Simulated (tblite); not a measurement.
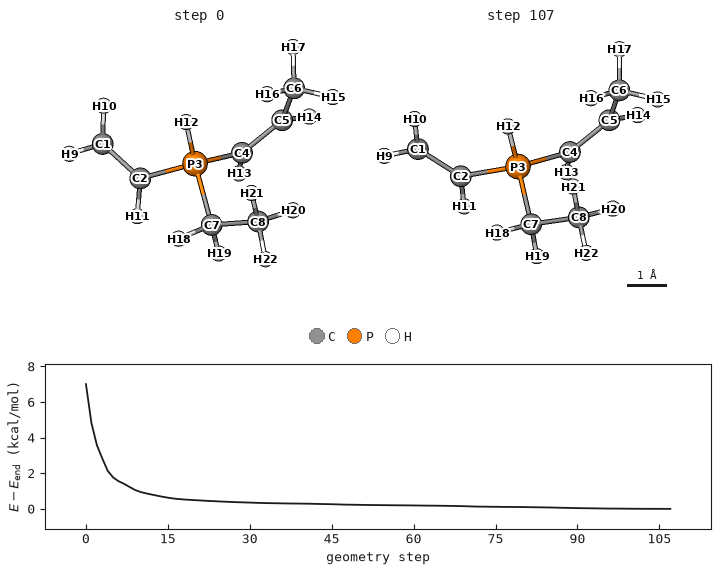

First and last geometry of a relaxation of C$_{7}$H$_{14}$P (charge +1), with the history of the run. Style: ball-and-stick. Shown at a tilt.

Theory: GFN2-xTB geometry optimisation, gas phase (tblite 0.8.0). 

### Read the history and describe the run.

It converged. After 107 geometry steps the energy has fallen by 7.01 kcal/mol. H10 moves most after the best rigid fit: 0.65 Å. By element the largest moves are H 0.65 Å, C 0.28 Å, P 0.21 Å. Near-neighbour distances that change, for instance: P3–C4 1.744 → 1.787 Å, P3–H12 1.406 → 1.378 Å, C2–P3 1.767 → 1.791 Å, P3–C7 1.800 → 1.824 Å. Bond angles that change, for instance: C7–P3–H12 117.5° → 108.2°, C4–P3–C7 105.0° → 111.6°, C2–P3–C7 103.2° → 109.6°. Among other motions, groups turn about C2–P3 by about 25°.
